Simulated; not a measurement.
# Ge8MoW3: further runs on a relaxed guess, part 2 of 2

Aim: for this structure of Ge8MoW3, compute bands, density of states and charges and repeat the electronic structure at other levels of theory.

DFT PBE, scalar-relativistic, plane waves, PAW.

## (3) The same geometry with r2SCAN

input.yaml reads:

```yaml
crystal:
  lattice:
    - [4.7264059133, 0.0, 0.0]
    - [0.0, 4.7264059133, 0.0]
    - [0.0, 0.0, 8.2858939397]
  atoms:
    - { symbol: Ge, position: [0.0, 0.5, 0.3380868472] }
    - { symbol: Ge, position: [0.0, 0.0, 0.837613504] }
    - { symbol: Ge, position: [0.5, 0.5, 0.8371736405] }
    - { symbol: Ge, position: [0.5, 0.0, 0.3380868472] }
    - { symbol: Ge, position: [0.0, 0.5, 0.6619131528] }
    - { symbol: Ge, position: [0.0, 0.0, 0.162386496] }
    - { symbol: Ge, position: [0.5, 0.5, 0.1628263595] }
    - { symbol: Ge, position: [0.5, 0.0, 0.6619131528] }
    - { symbol: Mo, position: [0.5, 0.5, 0.5] }
    - { symbol: W, position: [0.0, 0.5, 0.0] }
    - { symbol: W, position: [0.0, 0.0, 0.5] }
    - { symbol: W, position: [0.5, 0.0, 0.0] }
basis:
  ecutwfc: 500
kpoints:
  mp_grid: { grid: [8, 8, 6] }
  band_path:
    path:
      - [[0.0, 0.0, 0.0], [0.0, 0.5, 0.0], [0.5, 0.5, 0.0], [0.0, 0.0, 0.0], [0.0, 0.0, 0.5], [0.0, 0.5, 0.5], [0.5, 0.5, 0.5], [0.0, 0.0, 0.5]]
      - [[0.0, 0.5, 0.0], [0.0, 0.5, 0.5]]
      - [[0.5, 0.5, 0.0], [0.5, 0.5, 0.5]]
    npoints: 10
hamiltonian:
  xc: r2scan
scf:
  occupations: { method: gaussian, width: 0.1 }
  n_extra_bands: 30
output:
  forces: true
  stress: true
  eigenvalues: true
  populations: true
  dos: { projected: true, de: 0.02, nscf_kmesh: { grid: [10, 10, 8] } }
  bader: false
  write_density: true
  write_potential: true
  elf: true
  volumetric_format: npy
```

Launch:

```console
> dft run input.yaml --threads 1 --pin off --max-ram 2560MiB --backend cpu --events-out ev --progress --plain --runs-dir out
```

What it wrote:

```text
Warning: RAYON_NUM_THREADS=1 ignored (pool sized by the plan → 1); use --threads N
scf.n_extra_bands = 30 over 84 filled bands (N_el = 168.0): the run solves 114 bands
Engine: dft, x86_64-unknown-linux-gnu
Pseudopotentials: kind: paw
Pseudopotential: Ge, paw, valence charge 14, recommended cutoff 500 eV (meta_gga), Ge.paw
Pseudopotential: Mo, paw, valence charge 14, recommended cutoff 500 eV (meta_gga), Mo.paw
Pseudopotential: W, paw, valence charge 14, recommended cutoff 500 eV (meta_gga), W.paw
Functional definition: r2SCAN
  parameter k0 = 0.174
  parameter k1 = 0.065
  parameter a1 = 4.9479
  exchange = r2scan_x(k0 = k0, k1 = k1, a1 = a1)
  correlation = r2scan_c
Crystal: 12 atoms, lattice volume = 185.098 Å³
Basis set: ecut = 500 eV, 4743 PW (Γ), exchange–correlation on 144×144×256 points (64 copies of the dense FFT grid, shifted against one another)
Bands: 114, of which v1, the nominal top of the filled ones, is band 84 counted from 1 (83 counted from 0)
Symmetry: 16 space group operations
Space group: P4/mmm (ITA 123), of the structure as read, at distance tolerance 5.7e-5 Å
k-points: 60 of 384
Non-local potential: Ge, projectors of the file, l = 0: 2, l = 1: 2, l = 2: 3, l = 3: 1
Non-local potential: Mo, projectors of the file, l = 0: 3, l = 1: 2, l = 2: 2, l = 3: 1
Non-local potential: W, projectors of the file, l = 0: 3, l = 1: 2, l = 2: 2, l = 3: 1
PAW form: soft (Blöchl's): semilocal exchange-correlation on the pseudo side does not see the compensation charge
PAW frozen core: Ge, regenerated for the run's functional (the file was generated under x = pbe(κ = 0.804, μ = 0.2195149727645171), c = pbe(β = 0.06672455060314922))
PAW frozen core: Mo, regenerated for the run's functional (the file was generated under x = pbe(κ = 0.804, μ = 0.2195149727645171), c = pbe(β = 0.06672455060314922))
PAW frozen core: W, regenerated for the run's functional (the file was generated under x = pbe(κ = 0.804, μ = 0.2195149727645171), c = pbe(β = 0.06672455060314922))
PAW one-centre angular grid: Ge, 590 points (default); XC on 160 Gauss nodes
PAW one-centre angular grid: Mo, 590 points (default); XC on 160 Gauss nodes
PAW one-centre angular grid: W, 590 points (default); XC on 160 Gauss nodes
Initial density: superposition of atomic densities (neutral atoms: chi_scale 0, normalization atom), corrected by the library's trained network
Initial wavefunctions: pseudopotential atomic-orbital guess
Functional: x = r2scan, c = r2scan; τ floored in thin density (d = 2e-4 eV/Å³)
SCF iter   1: F=—  HF=-70581.669779 eV  |F-HF|=—  |Δ(HF+E_count)|=         —  Δρ=1.03e-2  dr2=2.25e-1  dr2_τ=1.67e-1  ethr=1.77e-3  ⟨swp⟩=5.1  Hψ=27586  notcnv=0  defer=260
preconditioner: auto → Kerker (q_TF=auto, 2.685 Å⁻¹)  [metal: Δε(μ)=0.032 eV  Ē_g=22.112 eV  σ=0.100 eV  W_gap=0.18  n_scr=58 (ndim 8)  ℏωp=31.8 eV  f_vac=0.000  D(μ)=2.86/eV (n_scr^D=16)]
SCF iter   2: F=—  HF=-70581.834586 eV  |F-HF|=—  |Δ(HF+E_count)|=   1.65e-1  Δρ=4.19e-3  dr2=2.34e-2  dr2_τ=8.86e-3  ethr=1.34e-4  ⟨swp⟩=2.0  Hψ=12287  notcnv=0  defer=1343
SCF iter   3: F=—  HF=-70581.836945 eV  |F-HF|=—  |Δ(HF+E_count)|=   2.36e-3  Δρ=2.45e-3  dr2=4.13e-3  dr2_τ=4.70e-4  ethr=1.39e-5  ⟨swp⟩=2.0  Hψ=6348  notcnv=0  defer=1343
SCF iter   4: F=—  HF=-70581.839081 eV  |F-HF|=—  |Δ(HF+E_count)|=   2.14e-3  Δρ=8.87e-4  dr2=1.02e-3  dr2_τ=1.11e-4  ethr=2.46e-6  ⟨swp⟩=2.0  Hψ=9760  notcnv=0  defer=1343
SCF iter   5: F=—  HF=-70581.839206 eV  |F-HF|=—  |Δ(HF+E_count)|=   1.25e-4  Δρ=2.16e-4  dr2=8.09e-5  dr2_τ=1.03e-5  ethr=6.06e-7  ⟨swp⟩=2.0  Hψ=9563  notcnv=0  defer=1343
SCF iter   6: F=—  HF=-70581.839416 eV  |F-HF|=—  |Δ(HF+E_count)|=   2.10e-4  Δρ=7.89e-5  dr2=1.17e-5  dr2_τ=7.46e-7  ethr=4.81e-8  ⟨swp⟩=2.0  Hψ=7274  notcnv=0  defer=1343
SCF iter   7: F=—  HF=-70581.839423 eV  |F-HF|=—  |Δ(HF+E_count)|=   6.44e-6  Δρ=1.60e-5  dr2=1.22e-6  dr2_τ=4.15e-8  ethr=6.95e-9  ⟨swp⟩=2.0  Hψ=7207  notcnv=0  defer=1343
SCF iter   8: F=-70581.839423 eV  HF=-70581.839423 eV  |F-HF|=4.11e-8  |Δ(HF+E_count)|=   1.07e-7  Δρ=5.95e-6  dr2=8.50e-8  dr2_τ=1.27e-8  ethr=5.95e-11  ⟨swp⟩=12.4  Hψ=51877  notcnv=0
SCF 1 converged in 8 iterations: F = -70581.839423 eV  dr2 = 8.50e-8
NSCF: frozen V_eff on 93 k-points
NSCF: frozen V_eff on 105 k-points
SCF converged after 8 iterations
Free energy (F): -70581.839423 eV
Harris-Foulkes:  -70581.839423 eV  (|F-HF|=4.11e-8)
Internal energy: -70581.825486 eV  (E = F + TS)
E sigma→0 (E₀):  -70581.832454 eV
Entropy (-TS):   -0.013936 eV (-1.161 meV/atom)
Fermi energy:    17.056622 eV
--- Per-component energies (eV) ---
  E_band       = -970.259677
  E_kinetic    = 2692.683340
  E_local      = -18288.330718  (includes V_loc(G=0)·N_el)
  E_nonlocal   = 3513.121669
  E_hartree    = 7884.435092
  E_xc         = -1484.011392
  E_vxc        = -1589.500918  (∫ρ·V_xc dr)
  E_paw        = -45274.608764  (= ΣΔE_a)
  E_vpaw       = -3156.102752  (= ΣTr[D̂ρ^β])
  E_aug_tail   = -0.000025  (compensation charges beyond the density's cutoff)
  E_vtau       = 89.003972  (kinetic-family band-sum trace: ∫τ·v_τ [+ j·A + Jᵃ·Aᵃ] dr)
  E_ewald      = -19614.443513
  E_core_change = -10.671176  (= ΣΔE_core)
  E_smearing   = -0.013936  (= −TS)
  E_closure    = 0.000000  (closes the sum)
  Σ components = -70581.839423   (vs F -70581.839423, Δ=0.00e0)
--- Forces (eV/Å), atoms counted from 1 ---
  atom   1  Ge     0.00000000     0.00000000     0.10678514
  atom   2  Ge     0.00000000     0.00000000     0.13895223
  atom   3  Ge    -0.00000000     0.00000000     0.14987899
  atom   4  Ge     0.00000000     0.00000000     0.10678514
  atom   5  Ge     0.00000000     0.00000000    -0.10678514
  atom   6  Ge     0.00000000     0.00000000    -0.13895223
  atom   7  Ge    -0.00000000     0.00000000    -0.14987899
  atom   8  Ge     0.00000000     0.00000000    -0.10678514
  atom   9  Mo     0.00000000     0.00000000     0.00000000
  atom  10  W      0.00000000    -0.00000000     0.00000000
  atom  11  W      0.00000000     0.00000000     0.00000000
  atom  12  W      0.00000000     0.00000000     0.00000000
  max |Σ_I F_I| component: 2.78e-17 eV/Å
--- Stress (GPa, compression-positive) ---
       -3.725398       0.000000       0.000000
        0.000000      -3.725398       0.000000
        0.000000       0.000000      -5.887893
  P = ⅓ Tr σ = -4.4462 GPa (-44.462 kbar)
--- Band table (eV; the first three rows and the last of 60) ---
  k-point 0: bands = ["-58.9043", "-58.8950", "-58.8653", "-45.8542", "-22.6339", "-22.6339", "-22.5335", "-22.5335", "-22.5239", "-22.5063", "-22.5063", "-22.4926", "-22.4868", "-19.2764", "-19.2764", "-19.2268", "-8.5167", "-8.4809", "-8.4809", "-8.4727", "-8.4665", "-8.4663", "-8.4604", "-8.4572", "-8.4572", "-8.4558", "-8.4544", "-8.4379", "-8.4379", "-8.4313", "-8.4170", "-8.4167", "-8.4156", "-8.4140", "-8.4140", "-8.4127", "-8.3859", "-8.3743", "-8.3743", "-8.3719", "-8.3676", "-8.3676", "-8.3624", "-8.3586", "-8.3539", "-8.3504", "-8.3455", "-8.3354", "-8.3328", "-8.3328", "-8.3298", "-8.3279", "-8.3279", "-8.3235", "-8.3229", "-8.3101", "2.5926", "4.5946", "5.6771", "6.9107", "6.9714", "10.3818", "10.3820", "10.5973", "10.6275", "10.6275", "11.3398", "11.3398", "11.9375", "12.4704", "12.6096", "14.0534", "14.0652", "14.0652", "14.3097", "14.4753", "14.4753", "15.2652", "15.4296", "15.4296", "16.3390", "16.3390", "16.5229", "16.5229", "17.5199", "17.7402", "19.3513", "19.3969", "19.5353", "19.6493", "19.7155", "19.8271", "19.8687", "19.9263", "20.4552", "20.4552", "20.7719", "20.7719", "20.9944", "21.0731", "21.2053", "21.8231", "22.3355", "22.3355", "22.4247", "22.7708", "22.7708", "23.7236", "24.1641", "24.9571", "25.1046", "25.9914", "26.1893", "26.1893"]
  k-point 1: bands = ["-58.9043", "-58.8950", "-58.8653", "-45.8542", "-22.6339", "-22.6339", "-22.5335", "-22.5335", "-22.5239", "-22.5063", "-22.5063", "-22.4926", "-22.4868", "-19.2764", "-19.2764", "-19.2268", "-8.5126", "-8.4787", "-8.4787", "-8.4708", "-8.4657", "-8.4648", "-8.4597", "-8.4566", "-8.4553", "-8.4553", "-8.4550", "-8.4422", "-8.4422", "-8.4410", "-8.4238", "-8.4213", "-8.4191", "-8.4191", "-8.4116", "-8.4087", "-8.3764", "-8.3712", "-8.3695", "-8.3695", "-8.3634", "-8.3634", "-8.3630", "-8.3586", "-8.3539", "-8.3504", "-8.3455", "-8.3350", "-8.3346", "-8.3346", "-8.3301", "-8.3298", "-8.3298", "-8.3244", "-8.3234", "-8.3131", "2.6637", "4.2384", "6.1293", "6.9267", "6.9899", "9.9249", "10.1964", "10.2215", "10.6643", "10.6643", "11.2750", "11.2750", "12.6614", "12.8174", "12.9278", "14.0669", "14.1678", "14.1678", "14.2939", "14.5313", "14.5313", "15.3184", "15.3423", "15.3423", "15.8433", "15.8433", "17.1021", "17.1021", "17.5194", "17.7397", "18.4186", "18.4766", "18.8846", "19.0609", "19.3512", "19.7155", "20.0988", "20.0988", "20.3802", "20.4385", "20.8841", "20.8841", "21.4602", "21.6552", "21.8925", "22.0915", "22.5346", "22.5346", "22.5359", "22.7060", "22.7060", "24.0963", "24.4482", "24.6388", "25.2903", "25.9222", "25.9222", "26.2178"]
  k-point 2: bands = ["-58.9043", "-58.8950", "-58.8653", "-45.8542", "-22.6339", "-22.6339", "-22.5335", "-22.5335", "-22.5238", "-22.5063", "-22.5063", "-22.4926", "-22.4869", "-19.2764", "-19.2764", "-19.2268", "-8.5011", "-8.4727", "-8.4727", "-8.4665", "-8.4663", "-8.4639", "-8.4587", "-8.4582", "-8.4561", "-8.4533", "-8.4530", "-8.4530", "-8.4489", "-8.4489", "-8.4317", "-8.4295", "-8.4295", "-8.4284", "-8.4084", "-8.4055", "-8.3693", "-8.3646", "-8.3593", "-8.3593", "-8.3587", "-8.3586", "-8.3541", "-8.3541", "-8.3539", "-8.3502", "-8.3457", "-8.3401", "-8.3401", "-8.3349", "-8.3349", "-8.3340", "-8.3306", "-8.3288", "-8.3245", "-8.3194", "2.8735", "3.7013", "6.9506", "6.9648", "7.0290", "8.9054", "9.9061", "9.9605", "10.7703", "10.7703", "11.1167", "11.1167", "13.5356", "13.5969", "13.8118", "14.1020", "14.2543", "14.4324", "14.4324", "14.6986", "14.6986", "15.1056", "15.1056", "15.3471", "15.3602", "15.3602", "17.2413", "17.2670", "17.5295", "17.7387", "17.8297", "17.8297", "17.9186", "18.0718", "19.3510", "19.3961", "19.3961", "19.7155", "20.4861", "20.7065", "21.1612", "21.1612", "21.9027", "22.1155", "22.1155", "22.3232", "22.4432", "22.7199", "22.8595", "23.3714", "23.3714", "24.0019", "25.0517", "25.0517", "25.2152", "25.3144", "25.9213", "26.8079"]
  k-point 59: bands = ["-58.8996", "-58.8996", "-58.8653", "-45.8541", "-22.6555", "-22.6522", "-22.5376", "-22.5376", "-22.5064", "-22.5064", "-22.4942", "-22.4910", "-22.4852", "-19.2800", "-19.2800", "-19.2242", "-8.4903", "-8.4889", "-8.4889", "-8.4873", "-8.4757", "-8.4757", "-8.4756", "-8.4633", "-8.4624", "-8.4623", "-8.4609", "-8.4609", "-8.4596", "-8.4584", "-8.4584", "-8.4570", "-8.3991", "-8.3991", "-8.3985", "-8.3935", "-8.3758", "-8.3747", "-8.3747", "-8.3645", "-8.3619", "-8.3583", "-8.3583", "-8.3526", "-8.3437", "-8.3413", "-8.3413", "-8.3372", "-8.3356", "-8.3330", "-8.3330", "-8.3238", "-8.3129", "-8.3110", "-8.3110", "-8.3101", "6.3530", "6.3931", "6.4231", "6.4231", "6.7375", "6.7699", "6.7699", "6.9328", "11.4022", "11.4022", "11.4338", "11.9261", "12.1526", "12.1950", "12.1950", "12.2740", "14.5355", "14.5355", "14.5474", "14.5679", "14.7250", "14.7250", "14.7264", "14.7472", "16.9090", "16.9090", "17.0219", "17.0315", "19.0240", "19.3236", "19.4783", "19.4783", "19.9987", "19.9987", "20.1577", "20.3087", "20.4359", "20.4359", "20.4363", "20.4727", "20.6777", "20.6777", "20.6802", "20.7520", "23.3334", "23.5550", "23.6132", "23.6352", "23.6352", "23.6769", "23.6769", "23.7626", "24.0573", "24.0612", "24.0612", "24.6666", "26.9826", "27.0465"]
--- Löwdin populations: 12 sites ---
  site symbol       q [e]
     0     Ge     14.0215
     1     Ge     14.0512
     2     Ge     14.0445
     3     Ge     14.0215
     4     Ge     14.0215
     5     Ge     14.0512
     6     Ge     14.0445
     7     Ge     14.0215
     8     Mo     13.9405
     9      W     13.7415
    10      W     13.7422
    11      W     13.7415
  spilling = 0.003316 (of n_electrons = 168.000000)
```

Wall time 10 min (1 thread of Intel Xeon at 2.50GHz (Skylake/Cascade Lake), shared host); peak memory 2.1 GiB.

By site:

```csv
atom,Löwdin electrons
Ge1,14.02
Ge2,14.05
Ge3,14.04
Ge4,14.02
Ge5,14.02
Ge6,14.05
Ge7,14.04
Ge8,14.02
Mo9,13.94
W10,13.74
W11,13.74
W12,13.74
```

The Löwdin counts miss 0.56 of the 168 electrons, which the atomic orbitals do not span, so they are no charges.

From bands.tsv, the levels nearest the Fermi level at the path's corners, in eV from the Fermi level:

```tsv
point	band 81	band 82	band 83	band 84	band 85	band 86	band 87	band 88
Γ	-0.72	-0.72	-0.53	-0.53	0.46	0.68	2.29	2.34
X	-1.82	-1.80	-0.71	-0.62	0.52	0.67	1.42	1.66
M	-0.33	-0.33	-0.22	-0.21	1.94	2.04	2.32	2.32
Γ	-0.72	-0.72	-0.53	-0.53	0.46	0.68	2.29	2.34
Z	-2.08	-2.08	-0.42	-0.36	0.46	0.47	0.56	0.68
R	-1.97	-1.96	-1.95	-1.95	1.44	1.52	1.57	1.64
A	-0.15	-0.15	-0.04	-0.03	1.97	2.27	2.42	2.42
Z	-2.08	-2.08	-0.42	-0.36	0.46	0.47	0.56	0.68
X	-1.82	-1.80	-0.71	-0.62	0.52	0.67	1.42	1.66
R	-1.97	-1.96	-1.95	-1.95	1.44	1.52	1.57	1.64
M	-0.33	-0.33	-0.22	-0.21	1.94	2.04	2.32	2.32
A	-0.15	-0.15	-0.04	-0.03	1.97	2.27	2.42	2.42
```

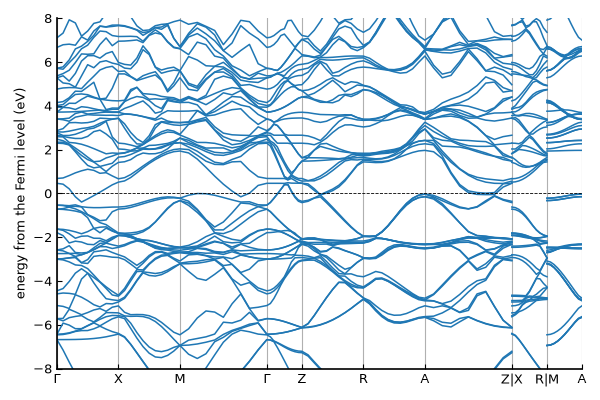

Bands along the path. Deeper bands lie below the window drawn.

States per cell in windows of 1 eV, from dos.tsv and pdos.tsv (zero at the Fermi level):

| from | to | total | Ge 4s | Ge 4p | Mo 4d | W 5d |
| --- | --- | --- | --- | --- | --- | --- |
| -8 | -7 | 1.73 | 0.76 | 0.53 | 0.09 | 0.27 |
| -7 | -6 | 2.61 | 0.30 | 1.56 | 0.12 | 0.39 |
| -6 | -5 | 4.71 | 0.39 | 2.97 | 0.26 | 0.84 |
| -5 | -4 | 3.98 | 0.53 | 1.97 | 0.28 | 0.92 |
| -4 | -3 | 5.60 | 0.51 | 2.42 | 0.57 | 1.78 |
| -3 | -2 | 14.39 | 0.51 | 5.45 | 2.14 | 5.85 |
| -2 | -1 | 5.54 | 0.19 | 1.74 | 0.95 | 2.53 |
| -1 | 0 | 3.42 | 0.09 | 0.52 | 0.75 | 2.00 |
| 0 | 1 | 3.04 | 0.50 | 0.78 | 0.52 | 1.16 |
| 1 | 2 | 7.26 | 1.20 | 1.56 | 1.33 | 2.91 |
| 2 | 3 | 7.14 | 0.82 | 1.84 | 0.86 | 3.26 |
| 3 | 4 | 8.06 | 1.00 | 2.85 | 0.62 | 2.14 |
| 4 | 5 | 6.41 | 0.53 | 2.96 | 0.35 | 1.38 |
| 5 | 6 | 5.96 | 0.31 | 2.99 | 0.24 | 0.97 |

Below -8 eV lie 126 or so more states.

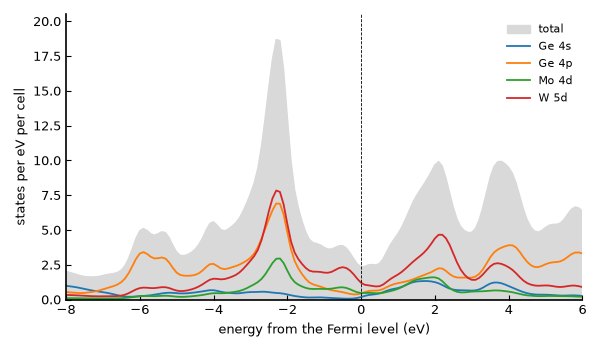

Total and projected density of states, smoothed over about 0.40 eV.

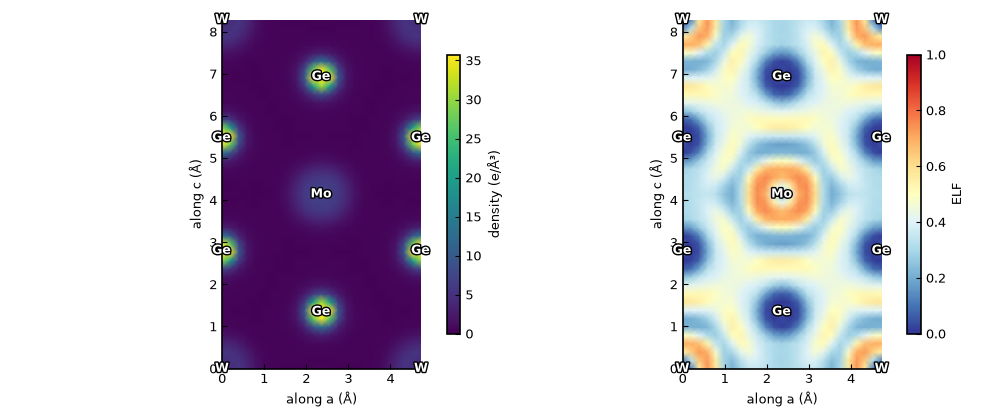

Density (left) and ELF (right) in a lattice plane of the grid's cell (edges 4.73 and 8.29 Å, at 0.500 of the third edge), which holds Ge and Mo and W. Only atoms in the plane are labelled; the density scale stops at 35.75 e/Å³. Both are smooth fields of the valence electrons: close to the nuclei they are not physical.

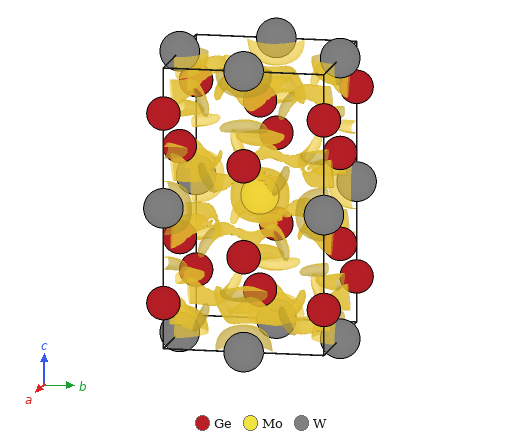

Surface of ELF = 0.50, drawn in one cell.

Maxima of ELF outside the ion cores: 0.58 on the Ge–W line, 1.2 Å from Ge; 0.56 on the Ge–Mo line, 1.2 Å from Ge.

## (4) Comparison of the levels of theory

```csv
level,gap (eV),pressure (GPa),CPU time,against the first
PBE,0.00,0.0,6.9 min,× 1
r2SCAN,0.00,-4.4,10 min,× 1.5
```

All at the geometry relaxed with the first.

## (5) What came out

This closing draws on all 2 parts.

```
                          quantity                 value
                               gap          none (metal)
         states at the Fermi level  2.88 per eV per cell
                      gap (r2SCAN)          none (metal)
states at the Fermi level (r2SCAN)  1.40 per eV per cell
```

In words: It comes out metallic. Of the projected weight within 0.25 eV of the Fermi level, the largest part is W 5d (53 %) and Mo 4d (20 %). All levels find a metal. At this fixed cell r2SCAN gives -4.4 GPa, so it would relax to a smaller volume. These runs have no spin-orbit coupling; with W it would split and shift bands.
